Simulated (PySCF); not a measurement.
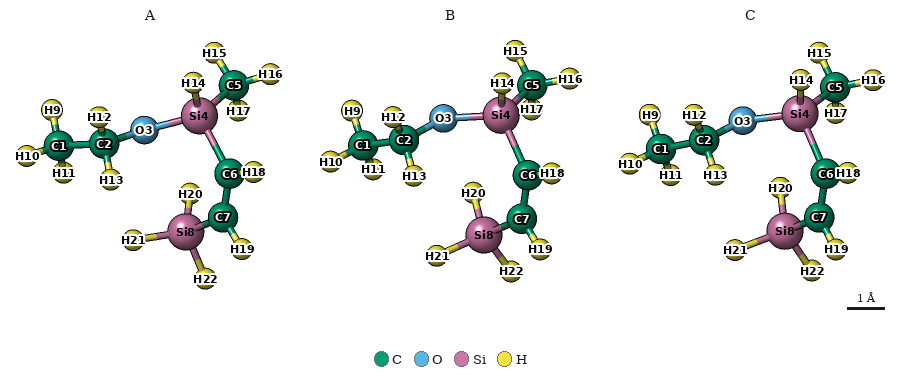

3 geometries from one relaxation of C5H14OSi2, in shuffled order. The picture is a ball-and-stick view, seen face on.

The start comes from GFN2-xTB. Its atoms were then displaced at random by about 0.01 Å.

Method: PBE0-D3(BJ)/def2-SVP geometry optimisation, gas phase in PySCF. 

### Put them in the order of the run, from the start to the converged end.

B, C, A. They are steps 0, 4, 11, at +0.199 eV, +0.022 eV relative to the last. The atom that moves furthest after the best rigid fit is H20 (0.51 Å). By element the largest moves are H 0.51 Å, O 0.37 Å, C 0.16 Å, Si 0.11 Å. Some distances before and after: Si8–H22 1.452 → 1.497 Å, C5–H16 1.066 → 1.101 Å, C2–H12 1.082 → 1.107 Å, C1–H11 1.078 → 1.100 Å. Among the angles between lasting bonds that change: O3–Si4–C6 114.1° → 108.3°, C2–O3–Si4 129.2° → 124.0°, Si4–C6–C7 128.3° → 123.9°. Among other motions, groups turn about C2–O3 by about 25°, O3–Si4 by about 20°. Over 11 geometry steps the energy falls by 0.199 eV.

Time and hardware: the PBE0-D3(BJ)/def2-SVP geometry optimisation behind this (22 atoms in its input) took 6.3 min of wall time on one thread of Arm Neoverse N1, with a peak memory of 0.83 GiB. The host was shared with other jobs.
